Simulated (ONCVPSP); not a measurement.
**An ONCV potential for Cr, from input to tests**

Aim: build the potential from the settings below, then test how well it stands in for the atom: other configurations, scattering, ghost states and the plane-wave cutoff that it needs.

Method: ONCVPSP 4.0.1.1 (patched build), LDA (Perdew-Wang 92), scalar-relativistic.

## 1. The design

Typed settings, in words:

```json
{
 "element": "chromium (Cr, Z = 24)",
 "type": "optimised norm-conserving Vanderbilt (ONCV)",
 "frozen core": "[Ne]",
 "valence charge": "14",
 "reference configuration": "3s2 3p6 3d4 (charge +2)",
 "partial waves": "3s: rc 1.30 bohr, ncon 3, nbas 7, qcut 8.9 1/bohr, 3 projectors, debl 3.9 Ha; 3p: rc 1.25 bohr, ncon 5, nbas 9, qcut 9.3 1/bohr, 2 projectors, debl 0.6 Ha; 3d: rc 1.15 bohr, ncon 5, nbas 10, qcut 12.5 1/bohr, 2 projectors, debl 1.7 Ha; f scattering state at 0.02 Ha: rc 1.00 bohr, ncon 5, nbas 10, qcut 9.7 1/bohr, 2 projectors, debl 2 Ha",
 "local potential": "polynomial inside 0.65 bohr (lpopt 1, dvloc0 1 Ha)",
 "core correction": "Teter function, fcfact 5.5, rcfact 1.45"
}
```

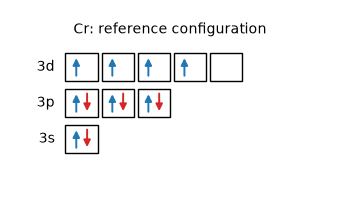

The outer shells as boxes. The arrows follow Hund's rule for the drawing; the calculation itself is spin-unpolarised.

The nodes and maxima of the atom's own shells, from an earlier all-electron run, set the scale for the radii.

All-electron outer shells of the reference configuration (LDA (PZ), scalar-relativistic, ld1.x):

```tsv
shell	level (eV)	outermost node (bohr)	outermost maximum (bohr)
3s	-94.79	0.36	0.78
3p	-66.44	0.33	0.80
3d	-23.14	–	0.82
4s	-18.76	1.10	2.33
4p	-13.45	1.20	2.74
```

## 2. Generation

Contents of Cr.dat:

```
# ATOM AND REFERENCE CONFIGURATION
# atsym  z   nc   nv     iexc    psfile
  Cr 24.00    3    3  -001012      upf
#
#   n    l    f
    1    0    2.00
    2    0    2.00
    2    1    6.00
    3    0    2.00
    3    1    6.00
    3    2    4.00
#
# PSEUDOPOTENTIAL AND OPTIMIZATION
# lmax
    3
#
#   l,   rc,      ep,       ncon, nbas, qcut
    0    1.30    0.00    3    7    8.90
    1    1.25    0.00    5    9    9.30
    2    1.15    0.00    5   10   12.50
    3    1.00    0.02    5   10    9.70
#
# LOCAL POTENTIAL
# lloc, lpopt,  rc(5),   dvloc0
    4    1    0.65    1.00
#
# VANDERBILT-KLEINMAN-BYLANDER PROJECTORs
# l, nproj, debl
    0    3    3.90
    1    2    0.60
    2    2    1.70
    3    2    2.00
#
# MODEL CORE CHARGE
# icmod, fcfact, rcfact
    3    5.50    1.45
#
# LOG DERIVATIVE ANALYSIS
# epsh1, epsh2, depsh
   -5.00    5.00    0.04
#
# OUTPUT GRID
# rlmax, drl
    6.00    0.01
#
# TEST CONFIGURATIONS
# ncnf
    4
# nvcnf
#   n    l    f
    4
    3    0    2.00
    3    1    6.00
    3    2    5.00
    4    0    1.00
#
    3
    3    0    2.00
    3    1    6.00
    3    2    5.00
#
    3
    3    0    2.00
    3    1    6.00
    3    2    3.00
#
    3
    3    0    2.00
    3    1    6.00
    3    2    2.00
#
```

On the command line:

```sh
$ oncvpsp.x < Cr.dat > Cr.out
```

Output in Cr.out (without the consistency checks and plot data):

```text
ONCVPSP  (Optimized Norm-Conservinng Vanderbilt PSeudopotential)
scalar-relativistic version 4.0.1.1, modified

#   n    l    f        energy (Ha)
    1    0    2.00    -2.1638448E+02
    2    0    2.00    -2.5247897E+01
    2    1    6.00    -2.1382240E+01
    3    0    2.00    -3.4834441E+00
    3    1    6.00    -2.4417318E+00
    3    2    4.00    -8.5052338E-01

Reference configufation results
  iterations    21
  all-electron total energy (Ha)   -1.04761848D+03

Begin loop to  construct optimized pseudo wave functions
and semi-local pseudopoentials for all angular momenta

   Wellstate for l =  0  n =  5
     eigenvalue =   0.4166
     asymptotic potential =   0.9166
     half-point radius =  3.2719

   Wellstate for l =  0  n =  6
     eigenvalue =   4.3166
     asymptotic potential =   4.8166
     half-point radius =  2.4761

Calculating optimized projector #   1

 for l=   0

    Fraction of norm inside rc  0.880675
    Optimizing pswf for qcut=   8.91 a_B^-1,  ecut=  39.70 Ha
    Residual kinetic energy error=  4.56D-06 Ha

    Energy error per electron        Cutoff
         Ha          eV             Ha
         0.01000     0.27211       20.82
         0.00100     0.02721       28.21
         0.00010     0.00272       33.17
         0.00001     0.00027       38.27

Calculating optimized projector #   2

 for l=   0

    Fraction of norm inside rc  0.034550
    Optimizing pswf for qcut=   8.91 a_B^-1,  ecut=  39.70 Ha
    Residual kinetic energy error=  3.16D-06 Ha

    Energy error per electron        Cutoff
         Ha          eV             Ha
         0.01000     0.27211       13.68
         0.00100     0.02721       24.91
         0.00010     0.00272       31.95
         0.00001     0.00027       37.32

Calculating optimized projector #   3

 for l=   0

    Fraction of norm inside rc  0.044385
    Optimizing pswf for qcut=   8.91 a_B^-1,  ecut=  39.70 Ha
    Residual kinetic energy error=  3.12D-05 Ha

    Energy error per electron        Cutoff
         Ha          eV             Ha
         0.01000     0.27211       20.26
         0.00100     0.02721       29.89
         0.00010     0.00272       36.90
         0.00001     0.00027       50.74

WARNING wellstate: negative energy specified for n= 4 l=  1
WARNING scattering state with energy  0.25000000
WARNING will be used for the first projector

   Wellstate for l =  1  n =  5
     eigenvalue =   0.2500
     asymptotic potential =   0.7500
     half-point radius =  4.4886

Calculating optimized projector #   1

 for l=   1

    Fraction of norm inside rc  0.801709
    Optimizing pswf for qcut=   9.30 a_B^-1,  ecut=  43.28 Ha
    Residual kinetic energy error=  1.72D-05 Ha

    Energy error per electron        Cutoff
         Ha          eV             Ha
         0.01000     0.27211       19.98
         0.00100     0.02721       25.42
         0.00010     0.00272       30.07
         0.00001     0.00027       85.12

Calculating optimized projector #   2

 for l=   1

    Fraction of norm inside rc  0.031702
    Optimizing pswf for qcut=   9.30 a_B^-1,  ecut=  43.28 Ha
    Residual kinetic energy error=  4.09D-06 Ha

    Energy error per electron        Cutoff
         Ha          eV             Ha
         0.01000     0.27211       14.92
         0.00100     0.02721       21.32
         0.00010     0.00272       26.51
         0.00001     0.00027       31.64

   Wellstate for l =  2  n =  5
     eigenvalue =   0.8495
     asymptotic potential =   1.3495
     half-point radius =  4.0043

Calculating optimized projector #   1

 for l=   2

    Fraction of norm inside rc  0.544972
    Optimizing pswf for qcut=  12.51 a_B^-1,  ecut=  78.24 Ha
    Residual kinetic energy error=  4.68D-05 Ha

    Energy error per electron        Cutoff
         Ha          eV             Ha
         0.01000     0.27211       54.06
         0.00100     0.02721       65.52
         0.00010     0.00272       74.96
         0.00001     0.00027      191.28

Calculating optimized projector #   2

 for l=   2

    Fraction of norm inside rc  0.057865
    Optimizing pswf for qcut=  12.51 a_B^-1,  ecut=  78.24 Ha
    Residual kinetic energy error=  2.39D-05 Ha

    Energy error per electron        Cutoff
         Ha          eV             Ha
         0.01000     0.27211       47.19
         0.00100     0.02721       61.61
         0.00010     0.00272       72.44
         0.00001     0.00027       92.56

   Wellstate for l =  3  n =  4
     eigenvalue =   0.0200
     asymptotic potential =   0.5200
     half-point radius =  6.7549

   Wellstate for l =  3  n =  5
     eigenvalue =   2.0200
     asymptotic potential =   2.5200
     half-point radius =  3.0027

Calculating optimized projector #   1

 for l=   3

    Fraction of norm inside rc  0.000385
    Optimizing pswf for qcut=   9.71 a_B^-1,  ecut=  47.15 Ha
    Residual kinetic energy error=  2.57D-06 Ha

    Energy error per electron        Cutoff
         Ha          eV             Ha
         0.01000     0.27211        2.66
         0.00100     0.02721        7.82
         0.00010     0.00272       20.42
         0.00001     0.00027       37.21

Calculating optimized projector #   2

 for l=   3

    Fraction of norm inside rc  0.018584
    Optimizing pswf for qcut=   9.71 a_B^-1,  ecut=  47.15 Ha
    Residual kinetic energy error=  2.20D-04 Ha

    Energy error per electron        Cutoff
         Ha          eV             Ha
         0.01000     0.27211       19.41
         0.00100     0.02721       36.45
         0.00010     0.00272       52.54
         0.00001     0.00027      144.90

Construct Vanderbilt / Kleinmman-Bylander projectors

B matrix Hermiticity error, ll=   0
   1   2   -3.2728E-04
   1   3    6.1482E-04
   2   3    1.1365E-04

  Orthonormal projector coefficients  2.3329E+01  5.4121E+00  6.2702E-01

B matrix Hermiticity error, ll=   1
   1   2   -2.0407E-04

  Orthonormal projector coefficients  9.7775E+00  1.4282E+00

B matrix Hermiticity error, ll=   2
   1   2   -1.2122E-04

  Orthonormal projector coefficients -6.9136E+00 -2.2565E+00

B matrix Hermiticity error, ll=   3
   1   2    1.6698E-06

  Orthonormal projector coefficients -1.0568E+02 -4.8382E+00

Model core correction analysis
  based on d2Exc/dn_idn_j

d2excae - all-electron derivatives

   -4.003036D-02   -3.730680D-02   -2.815874D-02
   -3.730699D-02   -3.567378D-02   -2.784352D-02
   -2.815911D-02   -2.784368D-02   -2.668261D-02

d2excps - pseudofunction derivatives with no core correction

   -4.454548D-02   -4.076539D-02   -3.207035D-02
   -4.076570D-02   -3.892085D-02   -3.164613D-02
   -3.207082D-02   -3.164633D-02   -2.931072D-02

rms 2nd derivative error    3.670960E-03

rmatch, rhocmatch    0.4626   29.3389

Teter function model core charge with specified parameters

d2excps - pseudofunction derivatives with core correction

   -3.717751D-02   -3.575310D-02   -2.841075D-02
   -3.575312D-02   -3.507317D-02   -2.872065D-02
   -2.841095D-02   -2.872077D-02   -2.704583D-02

rms 2nd derivative error    1.296380E-03

Pseudoatom total energy  -86.187197

Diagnostic tests using Vanderbilt-Kleinman-Bylander pseudopotentials
  1 or more projectors used as specified by nproj input data

   l    rcore       rmatch      e in        delta e   norm test  slope test

   0   1.3020605   1.3415939  -3.4834441   0.0000178   1.0001694   1.0001791
   0   1.3020605   1.3415939   0.4165559   0.0000752   1.0003297   1.0003297
   0   1.3020605   1.3415939   4.3165559   0.0002425   1.0004045   1.0004045

   1   1.2561552   1.2942948  -2.4417318  -0.0000098   1.0001237   1.0001461
   1   1.2561552   1.2942948   0.2500000   0.0000281   1.0003238   1.0003238

   2   1.1552382   1.1903138  -0.8505234   0.0000033   1.0000852   1.0000782
   2   1.1552382   1.1903138   0.8494766  -0.0000099   1.0002706   1.0002706

   3   1.0007371   1.0311217   0.0200000   0.0001337   1.0001225   1.0001225
   3   1.0007371   1.0311217   2.0200000   0.0001940   1.0001853   1.0001853

 Testing for bound ghosts
   n   l    E NL Schr. Eq   E Basis Diag.   E Cutoff

   1   0       -3.483426       -3.483434    155.31

   2   1       -2.441742       -2.441573    250.64

   3   2       -0.850520       -0.835099    414.84

   4   3       -0.137932        1.135733    605.39

 Testing for highly-localized positive-energy ghosts
       l    <radius>/rc     E Basis Diag.   E Cutoff

       0        0.711331       19.479037    155.31  WARNING - GHOST(+)

       3        0.649879      293.521887    605.39  WARNING - GHOST(+)

Test configuration 0

   n   l     f        eae           eps        diff
   1   0  2.0000 -216.38447979
   2   0  2.0000  -25.24789720
   2   1  6.0000  -21.38224049
   3   0  2.0000   -3.48344412   -3.48342635    1.78D-05
   3   1  6.0000   -2.44173179   -2.44174158   -9.79D-06
   3   2  4.0000   -0.85052338   -0.85052005    3.33D-06

    Total energies and differences
      AE_ref= -1.04761848D+03  AE_tst= -1.04761848D+03  dif=  0.00D+00
      PS_ref= -8.61871967D+01  PS_tst= -8.61871967D+01  dif=  0.00D+00
      PSP excitation error=  0.00D+00

Test configuration 1

   n   l     f        eae           eps        diff
   1   0  2.0000 -215.59744222
   2   0  2.0000  -24.45533960
   2   1  6.0000  -20.59041832
   3   0  2.0000   -2.70327965   -2.70283210    4.48D-04
   3   1  6.0000   -1.66653405   -1.66630930    2.25D-04
   3   2  5.0000   -0.11498418   -0.11500613   -2.19D-05
   4   0  1.0000   -0.15403243   -0.15400029    3.21D-05

    Total energies and differences
      AE_ref= -1.04761848D+03  AE_tst= -1.04848122D+03  dif= -8.63D-01
      PS_ref= -8.61871967D+01  PS_tst= -8.70499493D+01  dif= -8.63D-01
      PSP excitation error=  8.48D-06

Test configuration 2

   n   l     f        eae           eps        diff
   1   0  2.0000 -215.85898812
   2   0  2.0000  -24.70715512
   2   1  6.0000  -20.84311715
   3   0  2.0000   -2.96327971   -2.96254437    7.35D-04
   3   1  6.0000   -1.92781864   -1.92735610    4.63D-04
   3   2  5.0000   -0.37339174   -0.37344622   -5.45D-05

    Total energies and differences
      AE_ref= -1.04761848D+03  AE_tst= -1.04821909D+03  dif= -6.01D-01
      PS_ref= -8.61871967D+01  PS_tst= -8.67878632D+01  dif= -6.01D-01
      PSP excitation error=  6.11D-05

Test configuration 3

   n   l     f        eae           eps        diff
   1   0  2.0000 -217.05733658
   2   0  2.0000  -25.94664401
   2   1  6.0000  -22.07857746
   3   0  2.0000   -4.12795422   -4.12921147   -1.26D-03
   3   1  6.0000   -3.07617337   -3.07643312   -2.60D-04
   3   2  3.0000   -1.44781807   -1.44674174    1.08D-03

    Total energies and differences
      AE_ref= -1.04761848D+03  AE_tst= -1.04647815D+03  dif=  1.14D+00
      PS_ref= -8.61871967D+01  PS_tst= -8.50472726D+01  dif=  1.14D+00
      PSP excitation error=  4.06D-04

Test configuration 4

   n   l     f        eae           eps        diff
   1   0  2.0000 -217.85365339
   2   0  2.0000  -26.77657153
   2   1  6.0000  -22.90580701
   3   0  2.0000   -4.86470268   -4.86738336   -2.68D-03
   3   1  6.0000   -3.80071651   -3.80027812    4.38D-04
   3   2  2.0000   -2.14161681   -2.13733420    4.28D-03

    Total energies and differences
      AE_ref= -1.04761848D+03  AE_tst= -1.04469082D+03  dif=  2.93D+00
      PS_ref= -8.61871967D+01  PS_tst= -8.32623629D+01  dif=  2.92D+00
      PSP excitation error=  2.82D-03
```

Wall time 5 s (1 thread of Intel Xeon 6975P-C, shared host).

The projector energies used in the p channel were -2.442, 0.250 Ha; the program set a typed value aside.

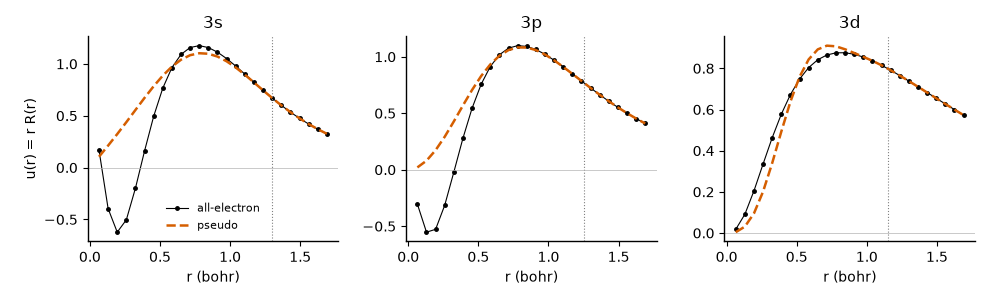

All-electron and pseudo partial waves (3s, 3p, 3d), with the matching radii dotted. The curves join 26 sampled radii, too few to resolve the innermost nodes.

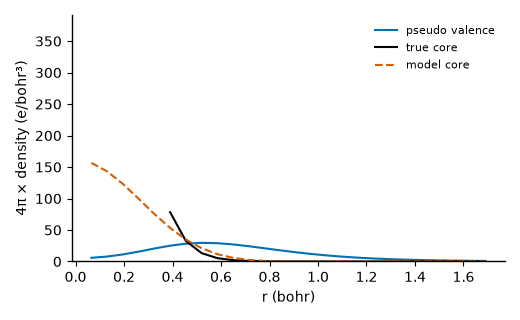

Valence density, true core and model core. The true core is left out near the nucleus, where the program caps it.

## 3. Transferability, from the output's test configurations

Excitation and ionisation energies from 3s2 3p6 3d4, with the error of the potential.

```tsv
valence configuration	charge	ΔE all-electron (eV)	error AE − PS (meV)
3s2 3p6 3d5 4s1	0	-23.476	+0.2
3s2 3p6 3d5	+1	-16.343	+1.7
3s2 3p6 3d3	+3	31.030	+11
3s2 3p6 3d2	+4	79.666	+77
```

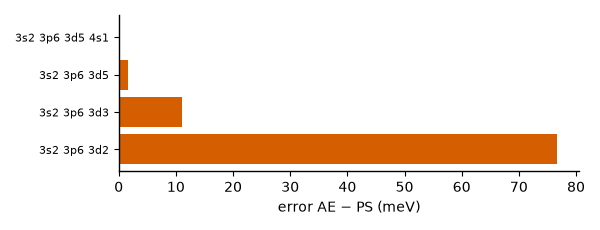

Error of the potential in each test configuration.

## 4. Scattering by logarithmic derivatives

Taken from the files of the generation run. The phase is arctan(r·R′/R) of the radial function R, unwrapped, with energies in Ha. A pole is an energy at which the radial function vanishes at the test radius. The pseudo phase is shifted by a multiple of π to meet the all-electron one at the reference energy. Levels narrower than the energy grid can be missing from the poles. The last column is the largest difference on the grid between −0.5 and +0.5 Ha.

| channel | radius (bohr) | reference (Ha) | poles AE | poles PS | window around the reference with phases within 0.05 rad (Ha) | largest difference near zero (rad) |
| --- | --- | --- | --- | --- | --- | --- |
| s | 1.32 | -3.48 | -2.39 | -2.39 | the whole range | 0.000 |
| p | 1.27 | -2.44 | -0.97 | -0.97 | the whole range | 0.000 |
| d | 1.17 | -0.85 | 1.16 | 1.16 | the whole range | 0.000 |
| f | 1.01 | 0.02 | none | none | the whole range | 0.000 |

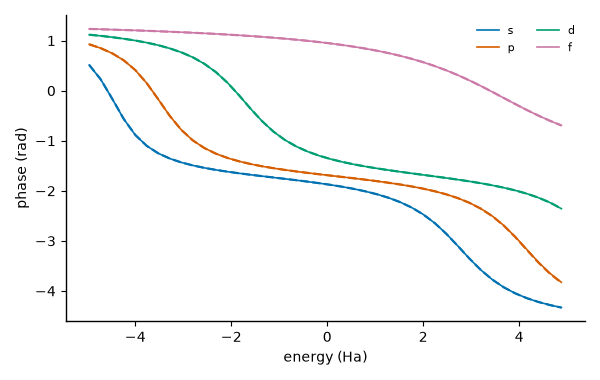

All-electron (solid) and pseudo (dashed) phases against energy.

## 5. Convergence and ghost test

From the same output: the cutoffs (Ha) at which the residual kinetic energy of the hardest occupied pseudo-wave falls to 1 and 0.1 mHa per electron are 66 Ha and 75 Ha.

The program's own ghost test: no bound ghost flagged; GHOST(+) flagged for s at 530.1 eV, f at 7987.1 eV.

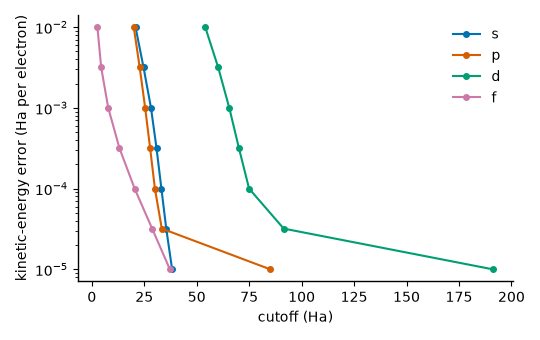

Convergence profile of the first projector's wave in each channel.

## 6. Results

```
                                                quantity                      value
  cutoffs for 1 and 0.1 mHa per electron, occupied waves            66 Ha and 75 Ha
                                            bound ghosts                 none found
                                          GHOST(+) flags  s at 530 eV, f at 7987 eV
                            largest test error (AE − PS)   +77 meV, for 3s2 3p6 3d2
largest phase difference near zero energy, channels read                  0.000 rad
 rms error of d²Exc/dn², without and with the model core          3.67 and 1.30 mHa
                 projector energies reset by the program        p: -2.442, 0.250 Ha
```

In words: The worst unpolarised test, 3s2 3p6 3d2, is off by 77 meV on 79.7 eV; by total energies transferability rates as fair. That test lies far up in energy; among those under 40 eV, nearer to bonding, the largest error is 11 meV. The potential is very hard: the looser tolerance needs 66 Ha. At the looser tolerance the 3d wave is the slowest; 3s needs 28 Ha. It is free of bound ghosts as far as tested. Near zero energy the phases of the channels with partial waves agree within 0.001 rad. The program also flags highly localised states, GHOST(+) (s, f). All of this concerns the isolated atom, not yet a solid.
